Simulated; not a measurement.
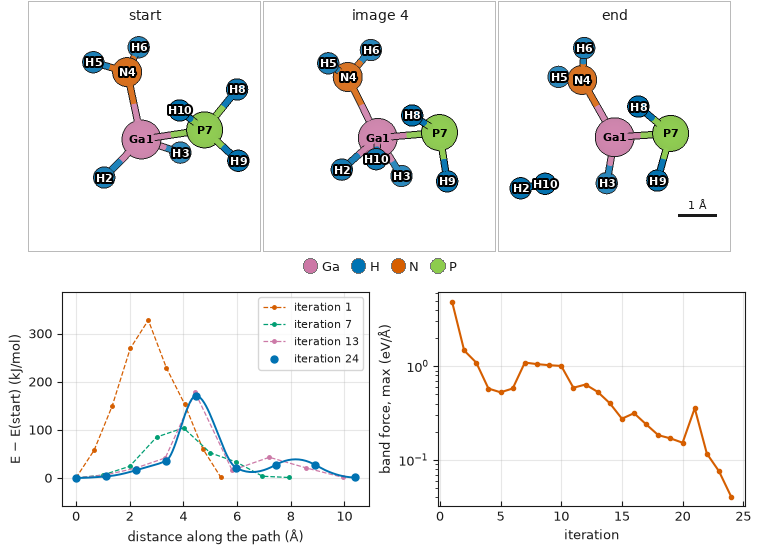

A search for the minimum-energy path of GaPNH₇ by the nudged elastic band. Images are numbered from 0 (start) to 8 (end). The plot follows the band through its iterations. The picture is a ball-and-stick view, seen from a free direction.

The calculation used RKS B3LYP-D4/def2-mTZVP. Run with 7 movable images; climbing image; force threshold 0.05 eV/Å; iteration limit 60; starting path through a guess of the saddle point.

> How did the profile develop, and is the result final?

The run is converged, with reservations. The band converged in 24 iterations. The largest component of the band force went from 4.9 to 0.041 eV/Å. The climbing image converged on the top of the path. Its vibrational analysis gives one imaginary mode (1241i cm⁻¹), as a transition state must have. The first iteration put the highest image at 327.8 kJ/mol. The energy climbs by 170.6 kJ/mol to image 4 and then falls by 169.7 kJ/mol, so the end point sits at +0.9 kJ/mol. The profile has 2 maxima (images 4, 6) with a dip at image 5 (+21.5 kJ/mol), so the process runs in steps.

Wall times: B3LYP-D4/def2-mTZVP vibrational analysis, 87 s; B3LYP-D4/def2-mTZVP path search (10 atoms), 6 min. They ran on 2 threads of Arm Neoverse V2. The times give a sense of scale, and aren't a controlled comparison. The hosts were shared, and the program was a development build.
